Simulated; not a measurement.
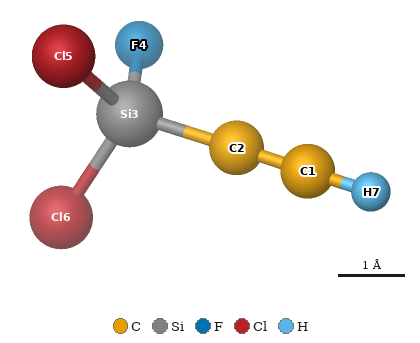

Figure 1. The structure as given in the input (ball-and-stick view, seen at a tilt; atoms are numbered from 1 in the order of the input). Bond lengths as drawn: Cl–Si 2.02 Å, C–C 1.20 Å, C–H 1.07 Å, C–Si 1.80 Å and F–Si 1.58 Å.

**C₂HCl₂FSi: one change and its effect**

System: C₂HCl₂FSi, SMILES C#C[Si](F)(Cl)Cl.
Method of run A: RKS wB97M-V/def2-SVP.

The geometry comes from this level: PBE0-D4/def2-TZVP. Text and figures count atoms from 1; the logs count them from 0 in places.

### Input, run A
```yaml
crystal:
  periodic: [false, false, false]
  atoms:
    - {symbol: C, position_ang: [1.582848, -0.428255, 1.175416]}
    - {symbol: C, position_ang: [0.632422, -0.216603, 0.466694]}
    - {symbol: Si, position_ang: [-0.781255, 0.123387, -0.590483]}
    - {symbol: F, position_ang: [-1.506713, -1.231411, -0.949216]}
    - {symbol: Cl, position_ang: [-0.182986, 0.990078, -2.313955]}
    - {symbol: Cl, position_ang: [-2.107340, 1.311737, 0.362803]}
    - {symbol: H, position_ang: [2.424322, -0.616933, 1.803042]}
basis:
  gaussian: {orbitals: def2-SVP}
hamiltonian: {xc: {name: wB97M-V}}
output: {orbitals: {seedname: orbitals}}
```

Hardware: 4 CPU threads, shared host.

### Output (run A)
```
Functional definition: wB97M-V
  parameter omega = 0.3/bohr
  parameter cx = 0.15
  parameter cx01 = 1.007
  parameter cx10 = 0.259
  parameter css00 = 0.443
  parameter css04 = -1.437
  parameter css10 = -4.535
  parameter css20 = -3.390
  parameter css43 = 4.278
  parameter cos00 = 1.000
  parameter cos10 = 1.358
  parameter cos20 = 2.924
  parameter cos21 = -8.812
  parameter cos60 = -1.390
  parameter cos61 = 9.142
  parameter b = 6.0
  parameter c = 0.01
  gx(w, u) = 1 - cx + cx01*u + cx10*w
  gss(w, u) = css00 + css04*u^4 + css10*w + css20*w^2 + css43*w^4*u^3
  gos(w, u) = cos00 + cos10*w + (cos20 + cos21*u)*w^2 + (cos60 + cos61*u)*w^6
  exchange = spin_sum(e_x_unif_sr(omega)*gx(b97_w, b97_u_x)) + cx*exact_x_sr(omega) + exact_x_lr(omega)
  correlation = spin_sum(e_c_pw_mod_same_spin*gss(b97_w, b97_u_same))
      + integral(e_c_pw_mod_opposite_spin*gos(b97_w_opposite, b97_u_opposite)) + vv10(b, c)
951 factors; integrals over basis functions are off by at most 1.2e-3 eV
237 factors; integrals over basis functions are off by at most 9.5e-6 eV
mean field evaluation 1: about -37712.4779 eV, gradient 3.9e1 eV
mean field evaluation 2: about -37713.7567 eV, gradient 3.5e1 eV
mean field evaluation 4: about -37715.8884 eV, gradient 1.4e0 eV
mean field evaluation 8: about -37715.9618 eV, gradient 1.4e-1 eV
mean field evaluation 16: about -37715.9619 eV, gradient 4.4e-5 eV
mean field -37715.96185969 eV, -1386.0360335464 hartree, gradient 4.4e-5 eV, S^2 0.000000; 0 other end points of the search recorded, 0 dependent functions left out
reference -37715.96189323 eV, -1386.0360347789 hartree; 35, 35 occupied and 66, 66 virtual orbitals, 951 factors
Total energy: -37715.96189323 eV, -1386.0360347789 hartree
```

The input of run B differs as follows (lines with − go, lines with + come):
```diff
-  gaussian: {orbitals: def2-SVP}
+  gaussian: {orbitals: "def2-QZVPP.json"}
```

Predict how the results change.

The total energy of run B is 430.9 kcal/mol lower, which measures the change of settings and not a stability. The HOMO goes from −11.16 to −11.26 eV. The LUMO goes from 1.42 to 1.01 eV. The basis functions go from 101 to 411.

### Output (run B)
```
Functional definition: wB97M-V
  parameter omega = 0.3/bohr
  parameter cx = 0.15
  parameter cx01 = 1.007
  parameter cx10 = 0.259
  parameter css00 = 0.443
  parameter css04 = -1.437
  parameter css10 = -4.535
  parameter css20 = -3.390
  parameter css43 = 4.278
  parameter cos00 = 1.000
  parameter cos10 = 1.358
  parameter cos20 = 2.924
  parameter cos21 = -8.812
  parameter cos60 = -1.390
  parameter cos61 = 9.142
  parameter b = 6.0
  parameter c = 0.01
  gx(w, u) = 1 - cx + cx01*u + cx10*w
  gss(w, u) = css00 + css04*u^4 + css10*w + css20*w^2 + css43*w^4*u^3
  gos(w, u) = cos00 + cos10*w + (cos20 + cos21*u)*w^2 + (cos60 + cos61*u)*w^6
  exchange = spin_sum(e_x_unif_sr(omega)*gx(b97_w, b97_u_x)) + cx*exact_x_sr(omega) + exact_x_lr(omega)
  correlation = spin_sum(e_c_pw_mod_same_spin*gss(b97_w, b97_u_same))
      + integral(e_c_pw_mod_opposite_spin*gos(b97_w_opposite, b97_u_opposite)) + vv10(b, c)
1640 factors; their error is unknown
277 factors; integrals over basis functions are off by at most 4.8e-5 eV
mean field evaluation 1: about -37730.4212 eV, gradient 4.7e1 eV
mean field evaluation 2: about -37731.8852 eV, gradient 4.3e1 eV
mean field evaluation 4: about -37734.6186 eV, gradient 1.8e0 eV
mean field evaluation 8: about -37734.6295 eV, gradient 5.3e-2 eV
mean field evaluation 16: about -37734.6468 eV, gradient 6.3e-5 eV
mean field -37734.64680743 eV, -1386.7226927109 hartree, gradient 1.0e-5 eV, S^2 0.000000; 0 other end points of the search recorded, 0 dependent functions left out
reference -37734.64686225 eV, -1386.7226947253 hartree; 35, 35 occupied and 376, 376 virtual orbitals, 1640 factors
Total energy: -37734.64686225 eV, -1386.7226947253 hartree
```

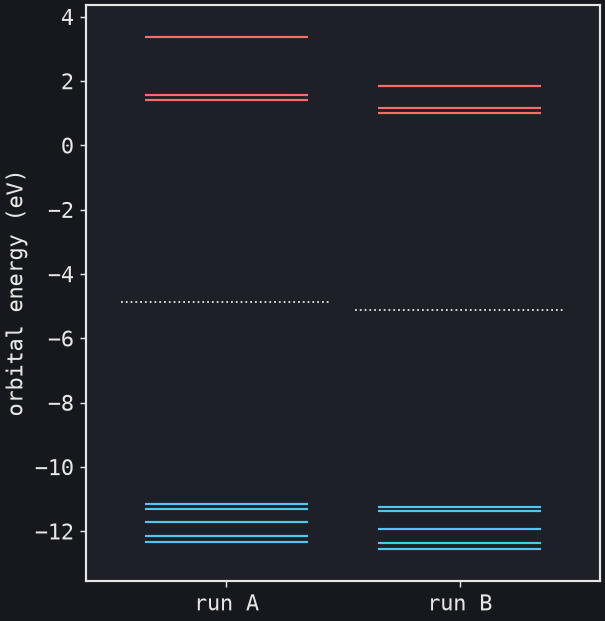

Figure 2. The five highest filled and three lowest empty orbital energies of the two runs; the dotted lines part filled from empty levels. The HOMO–LUMO gap is 12.57 eV in run A and 12.27 eV in run B.

### The two runs side by side

| quantity | run A | run B |
| --- | --- | --- |
| outcome | converged | converged |
| total energy (hartree) | −1386.036035 | −1386.722695 |
| HOMO (eV) | −11.16 | −11.26 |
| LUMO (eV) | 1.42 | 1.01 |
| basis functions | 101 | 411 |
| wall time (shared host) | 1.9 s | 8.5 s |
